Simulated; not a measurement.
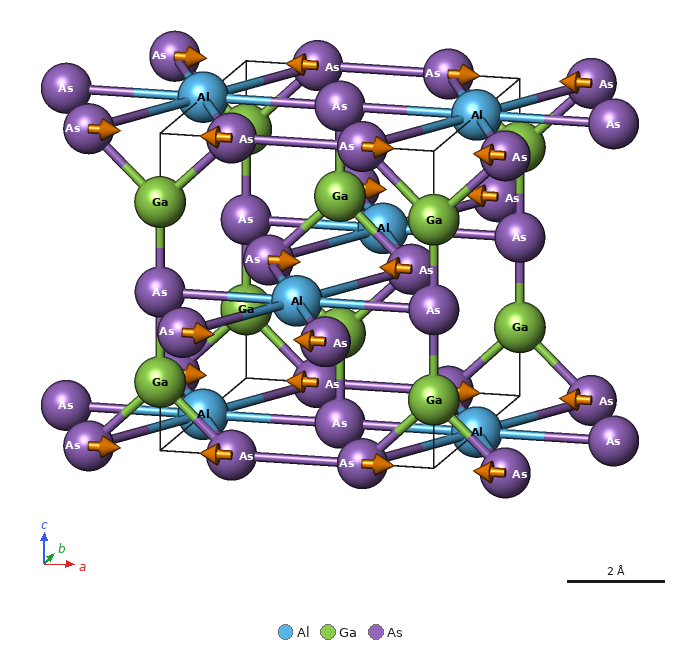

This is a relaxation of solid AlGa₂As₃ (a generated structure, set up in Immm) (coarse preliminary run). The starting structure is drawn; orange arrows show the displacements (the part carried along by the change of the cell is left out), magnified 5 times.

Style: ball-and-stick. Shown: the conventional cell (2 times the calculation's cell), slightly off an axis. Lengths and directions refer to the drawn axes.

All numbers below come from an electronic-structure code, DFT PBE, scalar-relativistic, plane waves, PAW. Set-up: plane-wave cutoff 420 eV; k-point mesh 4 × 4 × 4; occupations gaussian; smearing width 0.1 eV; no spin polarisation; cell and atoms relaxed; force threshold 0.04 eV/Å; at most 70 steps.

> Atoms of which element are displaced furthest, and by how much?

Arsenic: up to 0.14 Å, against 0.01 Å for gallium.

> Describe the change and its energy.

The largest moves relative to the cell, 0.14 Å, are those of As atoms. By element the largest moves are As 0.14 Å, Ga 0.01 Å. Al stays in place. Cell: a 5.889 → 7.547 Å (+28.2 %), b 6.669 → 3.856 Å (−42.2 %), c 6.763 → 9.361 Å (+38.4 %). Volume +2.6 %. Near-neighbour distances that change, for instance: As–As 2.816 → 3.890 Å, Al–As 3.671 → 2.657 Å, As–As 3.619 → 2.739 Å, Al–Ga 3.641 → 2.791 Å. New near contacts form: As–As (3.62 → 2.74 Å). Among the angles between lasting bonds that change: As–Ga–As 92.8° → 84.4°, Ga–As–Ga 87.2° → 95.6°, As–Ga–As 133.6° → 137.8°. The space group stays Immm (No. 71). Over 23 accepted moves (28 points after the start) the energy falls by 7.887 eV per cell of the calculation. Largest force component: 6.2 eV/Å at the start, 0.0048 eV/Å at the end. The pressure goes from 29.94 to −0.02 GPa. The line search rejected the trial steps at points 12, 14 of the run, counted from 0. At 3 points the geometry stayed and the basis and grid were re-selected for the new cell (energy shift of 0.247 eV per cell of the calculation at most each time). The run took 7 min on 1 thread of AMD EPYC (Zen 3), with other jobs on the host, peak memory 0.51 GiB.
